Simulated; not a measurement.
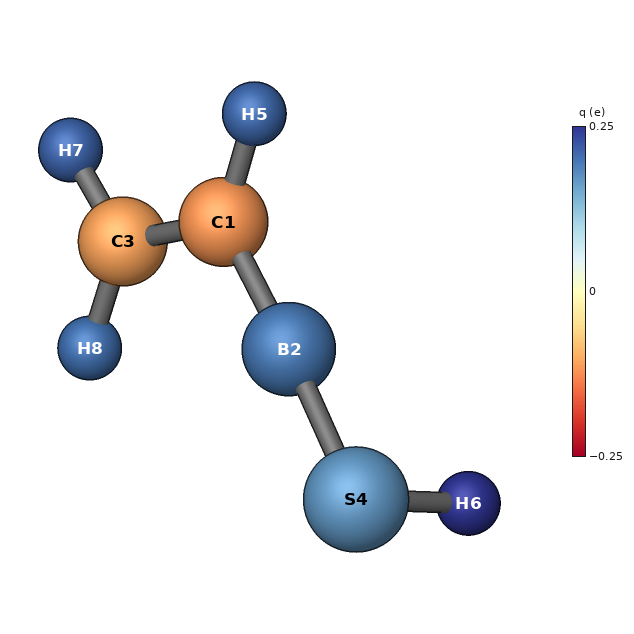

Atoms are coloured by their Mulliken charges. Charge +1, singlet. The computed structure is the end point of a PBE0-D4/def2-TZVP optimisation. No frequency run is at hand to confirm it as a minimum. Method: RKS PBE0-D4/def2-TZVP.

List the Mulliken charges.

```csv
atom,value (e)
C1,−0.12
B2,0.19
C3,−0.11
S4,0.17
H5,0.21
H6,0.25
H7,0.21
H8,0.20
```

Mulliken values depend strongly on the basis set and can even reverse the polarity of a bond.

Run time: the PBE0-D4/def2-TZVP run behind this (8 atoms in its input) needed 27 s (wall time) on 2 threads of Arm Neoverse V2. The host was shared, and the program was a development build.
